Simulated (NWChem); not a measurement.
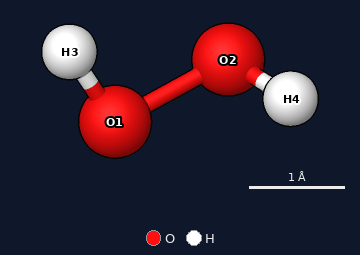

**Figure 1.** The structure (ball-and-stick view, seen at a tilt; atoms are numbered from 1 in the order of the input). Bond lengths as drawn: H–O 0.96 Å and O–O 1.43 Å.

**Single-point calculation of H2O2**

H2O2, computed with TPSS/pcseg-1, RKS (NWChem 7.3.0).

**The input**
```
start test
title "H2O2 energy"
memory stack 880 mb heap 220 mb global 1100 mb
geometry noautosym nocenter noautoz
O        0.151890      -6.343700       3.420070
O       -0.317340      -5.051440       3.043150
H       -0.074550      -6.357050       4.358010
H        0.512890      -4.606460       2.833650
end
basis spherical bse
O library pcseg-1
H library pcseg-1
end
dft
xc xtpss03 ctpss03
grid fine
convergence energy 1e-08
maxiter 100
mulliken
print low
end
task dft energy
```

Command:
```bash
nwchem test.nw > test.out
```

**What the program printed**
```
Northwest Computational Chemistry Package (NWChem) 7.3.0
             --------------------------------------------------------

           Job information
           ---------------

    nwchem branch   = 7.3.0
    use scalapack   = T
    input           = test.nw
    prefix          = test.
    data base       = ./test.db
    status          = startup
    nproc           =        1

           Memory information
           ------------------

    heap     =     28835838 doubles =      220.0 Mbytes
    stack    =    115343355 doubles =      880.0 Mbytes
    global   =    144179200 doubles =     1100.0 Mbytes (distinct from heap & stack)
    total    =    288358393 doubles =     2200.0 Mbytes
    verify   = yes
    hardfail = no

           Directory information
           ---------------------

  0 permanent = .
  0 scratch   = .

                                NWChem Input Module
                                -------------------

                                    H2O2 energy
                                    -----------

 Scaling coordinates for geometry "geometry" by  1.889725989
 (inverse scale =  0.529177249)

                             Geometry "geometry" -> ""
                             -------------------------

 Output coordinates in angstroms (scale by  1.889725989 to convert to a.u.)

  No.       Tag          Charge          X              Y              Z
 ---- ---------------- ---------- -------------- -------------- --------------
    1 O                    8.0000     0.15189000    -6.34370000     3.42007000
    2 O                    8.0000    -0.31734000    -5.05144000     3.04315000
    3 H                    1.0000    -0.07455000    -6.35705000     4.35801000
    4 H                    1.0000     0.51289000    -4.60646000     2.83365000

      Atomic Mass
      -----------

      O                 15.994910
      H                  1.007825

 Effective nuclear repulsion energy (a.u.)      37.2832728464

            Nuclear Dipole moment (a.u.)
            ----------------------------
        X                 Y               Z
 ---------------- ---------------- ----------------
    -1.6728988287  -192.9875673851   111.2999852343

            XYZ format geometry
            -------------------
     4
 geometry
 O                     0.15189000    -6.34370000     3.42007000
 O                    -0.31734000    -5.05144000     3.04315000
 H                    -0.07455000    -6.35705000     4.35801000
 H                     0.51289000    -4.60646000     2.83365000

 ==============================================================================
                                internuclear distances
 ------------------------------------------------------------------------------
       center one      |      center two      | atomic units |  angstroms
 ------------------------------------------------------------------------------
    2 O                |   1 O                |     2.69389  |     1.42555
    3 H                |   1 O                |     1.82355  |     0.96498
    4 H                |   2 O                |     1.82354  |     0.96498
 ------------------------------------------------------------------------------
                         number of included internuclear distances:          3
 ==============================================================================

 ==============================================================================
                                 internuclear angles
 ------------------------------------------------------------------------------
        center 1       |       center 2       |       center 3       |  degrees
 ------------------------------------------------------------------------------
    2 O                |   1 O                |   3 H                |   101.09
    1 O                |   2 O                |   4 H                |   101.08
 ------------------------------------------------------------------------------
                            number of included internuclear angles:          2
 ==============================================================================

                      Basis "ao basis" -> "" (spherical)
                      -----
  [basis functions not shown]

 Summary of "ao basis" -> "" (spherical)
 ------------------------------------------------------------------------------
       Tag                 Description            Shells   Functions and Types
 ---------------- ------------------------------  ------  ---------------------
 O                          pcseg-1                  6       14   3s2p1d
 H                          pcseg-1                  3        5   2s1p

                                 NWChem DFT Module
                                 -----------------

                                    H2O2 energy

  Caching 1-el integrals
   Time after variat. SCF:      0.1

     ---------------------------------------------
      Total Density - Mulliken Population Analysis
     ---------------------------------------------

    Atom       Charge   Shell Charges
 -----------   ------   -------------------------------------------------------
    1 O    8     8.35   2.00  0.93  0.85  2.87  1.68  0.02
    2 O    8     8.35   2.00  0.93  0.85  2.87  1.68  0.02
    3 H    1     0.65   0.56  0.04  0.05
    4 H    1     0.65   0.56  0.04  0.05
   Time prior to 1st pass:      0.1

           Memory utilization after 1st SCF pass:
           Heap Space remaining (MW):        0.00                  18
          Stack Space remaining (MW):      115.34           115342996

   convergence    iter        energy       DeltaE   RMS-Dens  Diis-err    time
 ---------------- ----- ----------------- --------- --------- ---------  ------
 d= 0,ls=0.0,diis     1   -151.5041261073 -1.89D+02  1.20D-02  2.55D-01     0.5
 d= 0,ls=0.0,diis     2   -151.5281443162 -2.40D-02  2.92D-03  4.17D-02     0.9
 d= 0,ls=0.0,diis     3   -151.5320093503 -3.87D-03  7.33D-04  1.32D-03     1.3
 d= 0,ls=0.0,diis     4   -151.5320762445 -6.69D-05  3.27D-04  6.16D-04     1.7
 d= 0,ls=0.0,diis     5   -151.5321326801 -5.64D-05  4.50D-05  9.32D-06     2.1
 d= 0,ls=0.0,diis     6   -151.5321336155 -9.35D-07  4.81D-06  7.17D-08     2.5
 d= 0,ls=0.0,diis     7   -151.5321336220 -6.54D-09  1.12D-06  2.25D-09     2.8

         Total DFT energy =     -151.532133622013
      One electron energy =     -282.243758977182
           Coulomb energy =      111.312684538184
    Exchange-Corr. energy =      -17.884332029456
 Nuclear repulsion energy =       37.283272846441

 Numeric. integr. density =       17.999999959433

     Total iterative time =      2.7s

     ---------------------------------------------
      Total Density - Mulliken Population Analysis
     ---------------------------------------------

    Atom       Charge   Shell Charges
 -----------   ------   -------------------------------------------------------
    1 O    8     8.24   2.00  0.94  0.87  2.86  1.54  0.03
    2 O    8     8.24   2.00  0.94  0.87  2.86  1.54  0.03
    3 H    1     0.76   0.70  0.01  0.05
    4 H    1     0.76   0.70  0.01  0.05

     -------------------------------------------
      Total Density - Lowdin Population Analysis
     -------------------------------------------

    Atom       Charge   Shell Charges
 -----------   ------   -------------------------------------------------------
    1 O    8     8.13   1.99  0.87  0.71  2.73  1.78  0.05
    2 O    8     8.13   1.99  0.87  0.71  2.73  1.78  0.05
    3 H    1     0.87   0.59  0.15  0.13
    4 H    1     0.87   0.59  0.15  0.13

 Task  times  cpu:        2.8s     wall:        2.8s
 Total times  cpu:        2.8s     wall:        2.8s
```

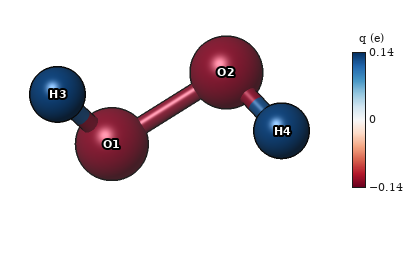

**Figure 2.** Löwdin charges, as the colour of each atom (ball-and-stick view, seen on its broad side; atoms are numbered from 1 in the order of the input). By element: O −0.13 and H +0.13 e.

**Summary**

| quantity | value |
| --- | --- |
| outcome | converged |
| total energy | −151.532134 hartree |
| hardware | 1 thread of Intel Xeon @ 2.50GHz (Skylake/Cascade Lake), 16 GiB of memory available, shared host |
| wall time | 3.6 s |
| peak memory | 0.11 GiB |
